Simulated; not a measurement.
Band-structure calculation, with input and output: HfH2F2

The run: band-structure calculation of HfH2F2 (Cmmm, 5 atoms in the cell). Method and program: DFT PBE, scalar-relativistic, plane waves, PAW, no spin polarisation.

The structure was made by a generator, so it may or may not be a known phase. Figures and captions count atoms from 1; the log counts them from 0 in places.

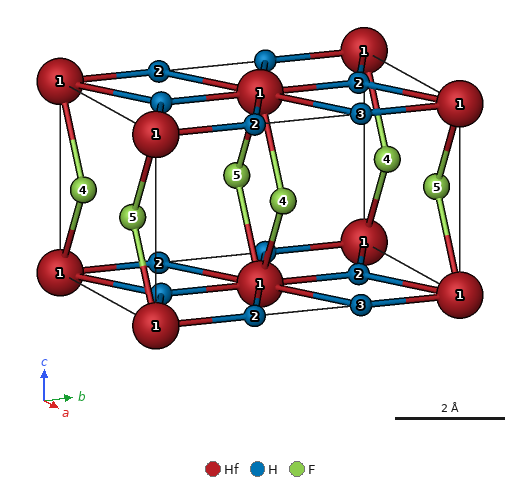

Fig. 1: The structure (ball-and-stick view of the cell 2 times as large as that of the calculation, set on its symmetry axes, seen slightly off an axis; atoms are numbered from 1 in the order of the input). An atom can appear more than once, as a periodic image.

### Key numbers

| quantity | value |
| --- | --- |
| outcome | converged |
| space group (tolerance 0.01 Å) | Cmmm (65) |
| electrons treated | 42 |
| free energy | −17372.4285 eV |
| Fermi energy | 10.884 eV |
| gap on the k-point mesh | none (metallic) |
| pressure | 0.00 GPa |
| largest force (length of the vector) | 0.005 eV/Å |
| hardware | 1 thread of Arm Neoverse V1, 24 GiB of memory available, shared host |
| wall time | 78 s |
| peak memory | 0.56 GiB |

Spin–orbit coupling is left out, which matters for Hf.

### The input
```yaml
crystal:
  lattice:
    - [2.253388102, -3.0527018836, 0.0]
    - [2.253388102, 3.0527018836, 0.0]
    - [0.0, 0.0, 3.6396011841]
  atoms:
    - { symbol: Hf, position: [0.0, 0.0, 0.0] }
    - { symbol: H, position: [0.6750923691, 0.3249076309, 0.0] }
    - { symbol: H, position: [0.3249076309, 0.6750923691, 0.0] }
    - { symbol: F, position: [0.2425463466, 0.2425463466, 0.5] }
    - { symbol: F, position: [0.7574536534, 0.7574536534, 0.5] }
basis:
  ecutwfc: 420
kpoints:
  mp_grid: { grid: [10, 10, 10] }
  band_path:
    path:
      - [[0.0, 0.0, 0.0], [-0.5, 0.5, 0.0], [-0.38622073, 0.61377927, 0.0]]
      - [[0.38622073, 0.38622073, 0.0], [0.0, 0.0, 0.0], [0.0, 0.0, 0.5], [0.38622073, 0.38622073, 0.5]]
      - [[-0.38622073, 0.61377927, 0.5], [-0.5, 0.5, 0.5], [-0.5, 0.5, 0.0]]
      - [[0.0, 0.0, 0.0], [0.0, 0.5, 0.0], [0.0, 0.5, 0.5], [0.0, 0.0, 0.5], [-0.5, 0.5, 0.5]]
    npoints: 14
hamiltonian:
  xc: pbe
scf:
  occupations: { method: gaussian, width: 0.1 }
  n_extra_bands: 12
output:
  forces: true
  stress: true
  eigenvalues: true
  populations: true
  dos: { projected: true, de: 0.02, nscf_kmesh: { grid: [12, 12, 12] } }
  bader: true
  write_density: true
  write_potential: true
  elf: true
  volumetric_format: npy
```

Command:
```bash
dft run input.yaml --threads 1 --pin off --max-ram 2560MiB --backend cpu --events-out ev --progress --plain --runs-dir out
```

### What the program printed
```
scf.n_extra_bands = 12 over 21 filled bands (N_el = 42.0): the run solves 33 bands
Engine: dft, aarch64-unknown-linux-gnu
Pseudopotentials: kind: paw
Pseudopotential: Hf, paw, valence charge 26, recommended cutoff 420 eV (normal), Hf.paw
Pseudopotential: H, paw, valence charge 1, recommended cutoff 420 eV (normal), H.paw
Pseudopotential: F, paw, valence charge 7, recommended cutoff 420 eV (normal), F.paw
Functional definition: PBE
  parameter kappa = 0.804
  parameter beta = 0.06672455060314922
  exchange = pbe_x(kappa = kappa, mu = beta*pi^2/3)
  correlation = pbe_c(beta = beta)
Crystal: 5 atoms, lattice volume = 50.073 Å³
Basis set: ecut = 420 eV, 973 PW (Γ), exchange–correlation on 54×54×50 points (8 copies of the dense FFT grid, shifted against one another)
Bands: 33, of which v1, the nominal top of the filled ones, is band 21 counted from 1 (20 counted from 0)
Symmetry: 8 space group operations
Space group: Cmmm (ITA 65), of the structure as read, at distance tolerance 3.7e-5 Å
k-points: 186 of 1000
Non-local potential: Hf, projectors of the file, l = 0: 3, l = 1: 2, l = 2: 2, l = 3: 3
Non-local potential: H, projectors of the file, l = 0: 2, l = 1: 1
Non-local potential: F, projectors of the file, l = 0: 2, l = 1: 2, l = 2: 1
PAW form: soft (Blöchl's): semilocal exchange-correlation on the pseudo side does not see the compensation charge
PAW one-centre angular grid: Hf, 590 points (default); XC on 64 Gauss nodes
PAW one-centre angular grid: H, 110 points (default); XC on 64 Gauss nodes
PAW one-centre angular grid: F, 110 points (default); XC on 64 Gauss nodes
Initial density: superposition of atomic densities (neutral atoms: chi_scale 0, normalization atom), corrected by the library's trained network
Initial wavefunctions: pseudopotential atomic-orbital guess
Functional: x = pbe(κ = 0.804, μ = 0.2195149727645171), c = pbe(β = 0.06672455060314922)
SCF iter   1: F=—  HF=-17372.428494 eV  |F-HF|=—  |Δ(HF+E_count)|=         —  Δρ=4.57e-3  dr2=8.93e-3  ethr=1.77e-3  ⟨swp⟩=5.0  Hψ=23665  notcnv=0  defer=197
preconditioner: auto → Kerker (q_TF=auto, 2.650 Å⁻¹)  [metal: Δε(μ)=0.050 eV  Ē_g=22.951 eV  σ=0.100 eV  W_gap=0.26  n_scr=16 (ndim 8)  ℏωp=33.2 eV  f_vac=0.058  D(μ)=0.10/eV (n_scr^D=0)]
SCF iter   2: F=—  HF=-17372.428348 eV  |F-HF|=—  |Δ(HF+E_count)|=   1.46e-4  Δρ=2.82e-3  dr2=3.46e-3  ethr=2.13e-5  ⟨swp⟩=1.9  Hψ=8567  notcnv=0  defer=292
SCF iter   3: F=—  HF=-17372.428739 eV  |F-HF|=—  |Δ(HF+E_count)|=   3.91e-4  Δρ=1.25e-3  dr2=8.36e-4  ethr=8.25e-6  ⟨swp⟩=2.0  Hψ=8081  notcnv=0  defer=292
SCF iter   4: F=—  HF=-17372.428464 eV  |F-HF|=—  |Δ(HF+E_count)|=   2.75e-4  Δρ=4.42e-4  dr2=9.49e-5  ethr=1.99e-6  ⟨swp⟩=2.0  Hψ=8328  notcnv=0  defer=292
SCF iter   5: F=—  HF=-17372.428468 eV  |F-HF|=—  |Δ(HF+E_count)|=   3.95e-6  Δρ=2.21e-4  dr2=2.28e-5  ethr=2.26e-7  ⟨swp⟩=2.0  Hψ=7874  notcnv=0  defer=292
SCF iter   6: F=—  HF=-17372.428472 eV  |F-HF|=—  |Δ(HF+E_count)|=   4.50e-6  Δρ=6.89e-5  dr2=2.23e-6  ethr=5.44e-8  ⟨swp⟩=2.0  Hψ=8850  notcnv=0  defer=292
SCF iter   7: F=—  HF=-17372.428473 eV  |F-HF|=—  |Δ(HF+E_count)|=   4.17e-7  Δρ=2.25e-5  dr2=3.46e-7  ethr=5.31e-9  ⟨swp⟩=2.0  Hψ=8672  notcnv=0  defer=292
SCF iter   8: F=-17372.428473 eV  HF=-17372.428473 eV  |F-HF|=6.88e-9  |Δ(HF+E_count)|=   3.58e-8  Δρ=7.70e-6  dr2=4.11e-8  ethr=2.38e-10  ⟨swp⟩=13.1  Hψ=42920  notcnv=0
SCF 1 converged in 8 iterations: F = -17372.428473 eV  dr2 = 4.11e-8
  greatest PAW one-centre occupation: 0.999 electrons in one spin orbital (limit 2), on the Hf atom at site 0 (counted from 0), in its partial waves of l = 3
NSCF: frozen V_eff on 158 k-points
NSCF: frozen V_eff on 301 k-points
SCF converged after 8 iterations
Free energy (F): -17372.428473 eV
Harris-Foulkes:  -17372.428473 eV  (|F-HF|=6.88e-9)
Internal energy: -17372.428024 eV  (E = F + TS)
E sigma→0 (E₀):  -17372.428248 eV
Entropy (-TS):   -0.000449 eV (-0.090 meV/atom)
Fermi energy:    10.883748 eV
--- Per-component energies (eV) ---
  E_band       = -242.980040
  E_kinetic    = 855.681774
  E_local      = -7491.911034  (includes V_loc(G=0)·N_el)
  E_nonlocal   = -1094.271532
  E_hartree    = 3341.464755
  E_xc         = -474.987328
  E_vxc        = -490.593275  (∫ρ·V_xc dr)
  E_paw        = -7327.457227  (= ΣΔE_a)
  E_vpaw       = 1295.176086  (= ΣTr[D̂ρ^β])
  E_aug_tail   = 0.001718  (compensation charges beyond the density's cutoff)
  E_ewald      = -5180.949149
  E_smearing   = -0.000449  (= −TS)
  E_closure    = 0.000000  (closes the sum)
  Σ components = -17372.428473   (vs F -17372.428473, Δ=0.00e0)
--- Forces (eV/Å), atoms counted from 1 ---
  atom   1  Hf     0.00000000     0.00000000     0.00000000
  atom   2  H      0.00000000    -0.00131064     0.00000000
  atom   3  H      0.00000000     0.00131064     0.00000000
  atom   4  F      0.00458582     0.00000000     0.00000000
  atom   5  F     -0.00458582     0.00000000     0.00000000
  max |Σ_I F_I| component: 0.00e0 eV/Å
--- Stress (GPa, compression-positive) ---
       -0.019565       0.000000       0.000000
        0.000000       0.017920       0.000000
        0.000000       0.000000       0.001012
  P = ⅓ Tr σ = -0.0002 GPa (-0.002 kbar)
--- Band table (eV; the first three rows and the last of 186) ---
  k-point 0: bands = ["-52.8151", "-21.5216", "-21.4787", "-21.2398", "-14.5462", "-12.9677", "-2.7390", "-2.7356", "-2.7264", "-2.7144", "-2.7141", "-2.7077", "-2.6710", "2.2917", "3.2872", "4.4034", "4.6955", "4.8804", "5.2211", "7.3521", "10.9464", "11.4926", "12.3494", "13.2326", "16.1430", "17.5188", "20.3479", "20.8710", "22.7598", "22.8394", "24.8156", "25.9802", "26.1707"]
  k-point 1: bands = ["-52.8146", "-21.5267", "-21.5119", "-21.2388", "-14.4558", "-13.0032", "-2.7384", "-2.7347", "-2.7274", "-2.7179", "-2.7163", "-2.7070", "-2.6765", "2.3859", "3.4238", "3.8009", "4.9170", "5.1777", "5.1828", "7.3427", "10.9522", "11.4029", "12.4079", "13.2692", "16.0400", "17.2381", "19.4570", "21.7601", "22.8173", "22.9479", "24.8125", "25.7686", "26.4352"]
  k-point 2: bands = ["-52.8135", "-21.6477", "-21.4864", "-21.2362", "-14.2218", "-13.0957", "-2.7395", "-2.7324", "-2.7319", "-2.7302", "-2.7176", "-2.7052", "-2.6857", "2.6500", "3.0641", "3.7972", "5.0163", "5.0840", "5.5818", "7.3089", "10.9867", "11.1678", "12.5099", "13.3303", "15.8296", "16.5709", "18.5619", "22.2808", "22.8457", "23.3511", "25.3824", "25.5849", "26.7379"]
  k-point 185: bands = ["-52.8075", "-21.9169", "-21.4524", "-21.3104", "-13.5278", "-13.4213", "-2.7786", "-2.7527", "-2.7328", "-2.7298", "-2.7012", "-2.6961", "-2.6861", "2.4907", "3.3955", "3.4059", "4.8026", "6.0599", "7.1342", "7.4665", "7.9099", "13.2438", "13.2972", "13.6919", "14.5785", "17.5115", "17.8011", "20.0548", "21.9256", "21.9873", "24.7315", "24.8591", "26.3616"]
--- Löwdin populations: 5 sites ---
  site symbol       q [e]
     0     Hf     24.6342
     1      H      1.2243
     2      H      1.2243
     3      F      7.4084
     4      F      7.4084
  spilling = 0.002390 (of n_electrons = 42.000000)
--- Bader charges: 5 sites ---
  site symbol  charge [e]  shift [e]
     0     Hf      2.5049     0.0023
     1      H     -0.5081     0.0001
     2      H     -0.5081     0.0001
     3      F     -0.7443     0.0013
     4      F     -0.7443     0.0013
  estimated error of the sums over rays = 2.7e-4 e
```

### File bader_charges.tsv
```
# site	symbol	x_ang	y_ang	z_ang	partial_charge_e	electrons	volume_ang3	relative_density_drop	shared_charge_e	partial_wave_shift_e
# quadrature_error_electrons = 2.7e-4
0	Hf	0.0000	0.0000	0.0000	2.50493	69.49507	11.86	-	2.50493	0.00233
1	H	2.2534	-1.0690	0.0000	-0.50815	1.50815	7.65	-	-0.50815	0.00011
2	H	2.2534	1.0690	0.0000	-0.50814	1.50814	7.65	-	-0.50814	0.00011
3	F	1.0931	0.0000	1.8198	-0.74432	9.74432	11.46	-	-0.74432	0.00127
4	F	3.4137	0.0000	1.8198	-0.74432	9.74432	11.46	-	-0.74432	0.00127
```

### File populations.tsv
```
# site	symbol	l	j	q
# orbitals = lowdin
# n_electrons = 42.000000
# spilling = 0.002390
0	Hf	0_5S	-	1.978847
0	Hf	0_6S	-	0.479727
0	Hf	1_5P	-	5.992728
0	Hf	2_5D	-	2.184814
0	Hf	3_4F	-	13.998127
1	H	0_1S	-	1.224276
2	H	0_1S	-	1.224276
3	F	0_2S	-	1.871468
3	F	1_2P	-	5.536939
4	F	0_2S	-	1.871468
4	F	1_2P	-	5.536939
```

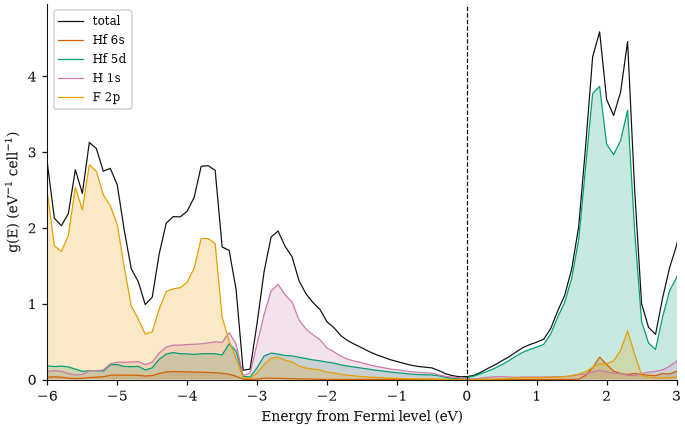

Fig. 2: Density of states (projected on Löwdin-orthogonalised atomic shells), with energies from the Fermi level.

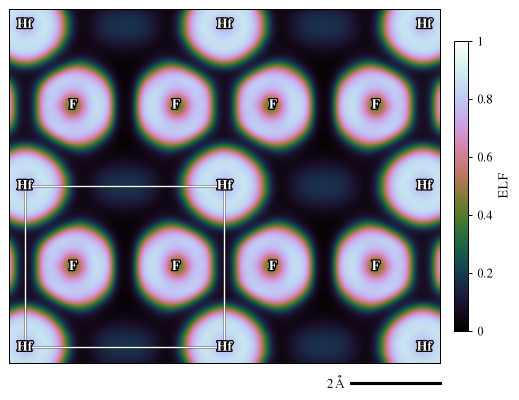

Fig. 3: ELF on the (010) plane of the conventional cell. Atoms in the plane: Hf and F. Hf–F (2.12 Å): the ELF peaks at about 0.80 in the valence shell of F, 0.6 Å from its nucleus, and drops to about 0.15 between the two atoms; a polar contact without a shared pair, in a metal. The strong features right at Hf lie inside the PAW spheres (semicore, d or f shells) and say nothing about bonding. Core electrons are frozen (PAW), so the fields are smoothed inside the atomic spheres.

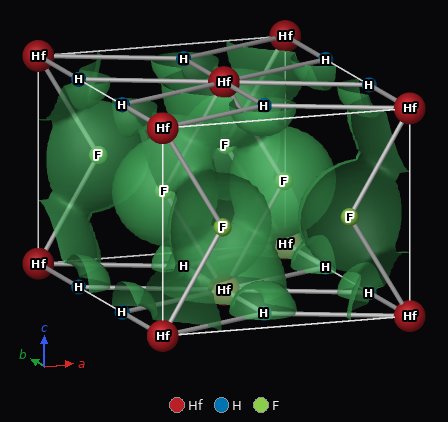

Fig. 4: Isosurface of the valence pseudo-density at 0.4 e/Å³ (green), seen slightly off an axis. Sticks mark near contacts. The outline is the cell set on symmetry axes. At this value the density is joined into chains; it holds about 85 % of the electrons treated as valence (semicore included). On the grid the lowest density along these lines, outside the cores, is 0.48 e/Å³ (Hf–H, 1.98 Å) and 0.57 e/Å³ (Hf–F, 2.12 Å).
